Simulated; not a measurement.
```xyz
8
charge 1, multiplicity 1
C    -0.7554    0.8479   -1.2536
C    -0.1080    0.2841   -0.3213
Si    0.6960   -0.6785    1.0653
H    -1.7284    0.4844   -1.6009
H    -0.3395    1.7374   -1.7442
H     0.7786    0.2069    2.2394
H     1.9352   -1.2758    0.5393
H    -0.4785   -1.6064    1.0760
```

What structure does this define?

It has 8 atoms: 2 carbon, 5 hydrogen and 1 silicon (C₂H₅Si⁺). The point group is Cs. Coordination, clear cases only: 1 C trigonal planar; 1 C linear.

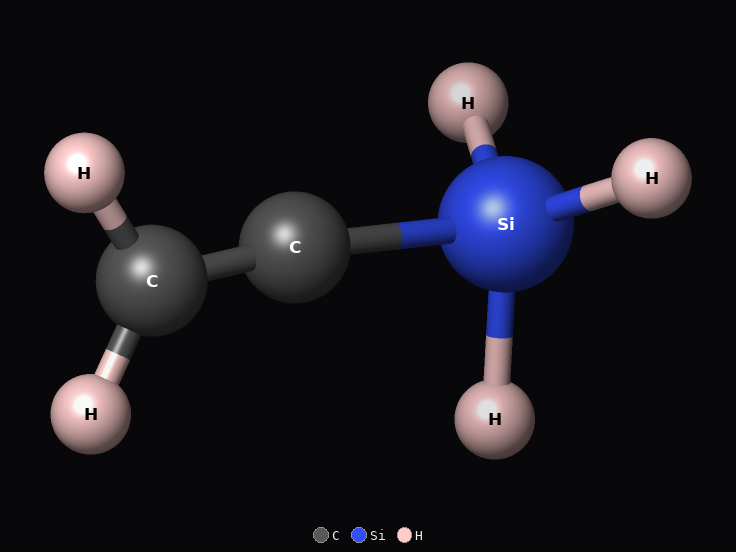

Source: calculation with the program.

Cost: the wB97M-V/def2-TZVPP run behind this (8 atoms in its input) took 7.5 s on 2 threads of Arm Neoverse V1. The host was shared, so the time is rough. The program was a development build.
